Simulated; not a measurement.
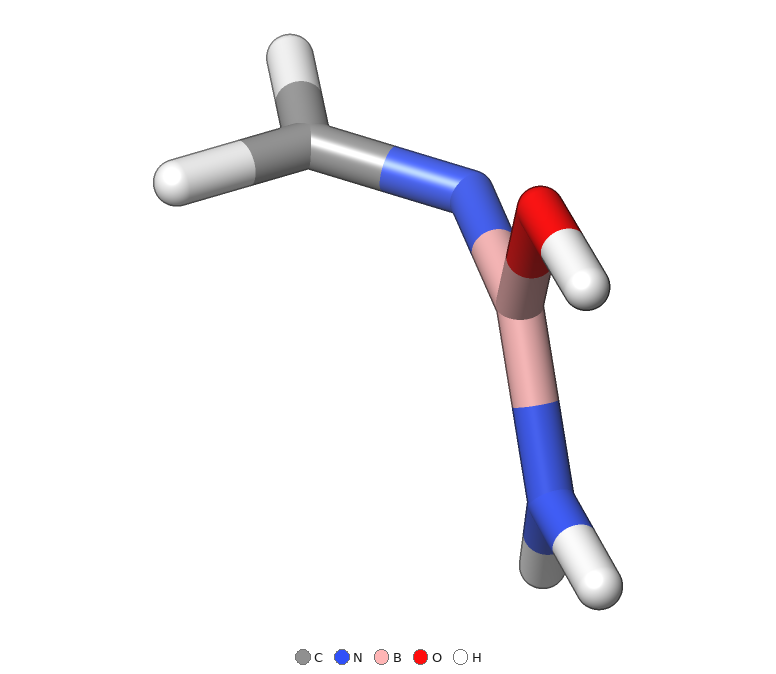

The structure as it stands in the input.

The calculation was set up as follows.

```yaml
crystal:
  periodic: [false, false, false]
  atoms:
    - {symbol: C, position_ang: [-0.997567, 1.326073, -0.984468]}
    - {symbol: N, position_ang: [-0.284118, 0.298441, -1.032867]}
    - {symbol: B, position_ang: [0.499250, -0.282679, 0.036234]}
    - {symbol: N, position_ang: [-0.037229, -1.353775, 0.783786]}
    - {symbol: O, position_ang: [1.763667, 0.218408, 0.226751]}
    - {symbol: H, position_ang: [-1.134011, 1.940060, -0.081031]}
    - {symbol: H, position_ang: [-1.535107, 1.671788, -1.874470]}
    - {symbol: H, position_ang: [-0.943127, -1.733569, 0.577831]}
    - {symbol: H, position_ang: [0.473924, -1.874881, 1.472671]}
    - {symbol: H, position_ang: [2.277416, -0.260866, 0.878464]}
basis:
  gaussian: {orbitals: "6-31G*"}
hamiltonian: {xc: {name: r2SCAN}}
md: {timestep: 2 fs, n_steps: 30, ensemble: nve, temperature: 500, initial_velocities: maxwell_boltzmann, seed: 563}
```

It was started with:

```sh
dft run in.yaml --threads 2 --pin off --events-out ev --progress --plain --max-ram 4352MiB
```

Output (its end):

```
mean field -6819.58423916 eV, -250.6150983088 hartree, gradient 2.5e-5 eV, S^2 0.000000; 1 other end points of the search recorded, 0 dependent functions left out
the calculation of the forces begins
reference -6819.58424559 eV, -250.6150985450 hartree; 19, 19 occupied and 66, 66 virtual orbitals, 1023 factors
md step    30: t =    60.00 fs  T =   224.0 K  F+E_penalty+E_count = -6819.58423916 eV  E_kin = 0.231601 eV  conserved = -6819.35263831 eV  (29 SCF iters)
Total energy: -6819.58424559 eV, -250.6150985450 hartree
Atom 0 at    -1.174734     1.284372    -1.099120 Å, force     0.780538     0.478011     3.956265 eV/Å
Atom 1 at    -0.226303     0.471380    -0.962547 Å, force    -0.080870    -0.590949    -0.076056 eV/Å
Atom 2 at     0.488979    -0.211080     0.079264 Å, force     1.092442    -0.022740    -0.413356 eV/Å
Atom 3 at    -0.023029    -1.329166     0.800536 Å, force    -1.815028    -0.164321    -0.707004 eV/Å
Atom 4 at     1.857039     0.067366     0.241675 Å, force    -0.960866     0.858842    -0.515864 eV/Å
Atom 5 at    -1.603532     1.897248    -0.204229 Å, force     0.352160    -0.795052    -1.206264 eV/Å
Atom 6 at    -1.588133     1.490083    -2.022476 Å, force    -1.004019     0.524002    -2.381969 eV/Å
Atom 7 at    -0.811855    -1.914952     0.468120 Å, force     0.698398     0.864044     0.378107 eV/Å
Atom 8 at     0.666046    -1.885033     1.242190 Å, force     0.608171    -0.818356     0.517627 eV/Å
Atom 9 at     2.215061    -0.463508     0.947773 Å, force     0.329074    -0.333482     0.448515 eV/Å
Dipole moment:    -0.237475    -0.337130     0.270766 e Å
```

The calculation finished and met its thresholds.

The calculation behind this (10 atoms in its input) needed 47 s (wall time) on 2 threads of AMD EPYC 9B14. The host was shared, so the time is rough. The program was a development build.
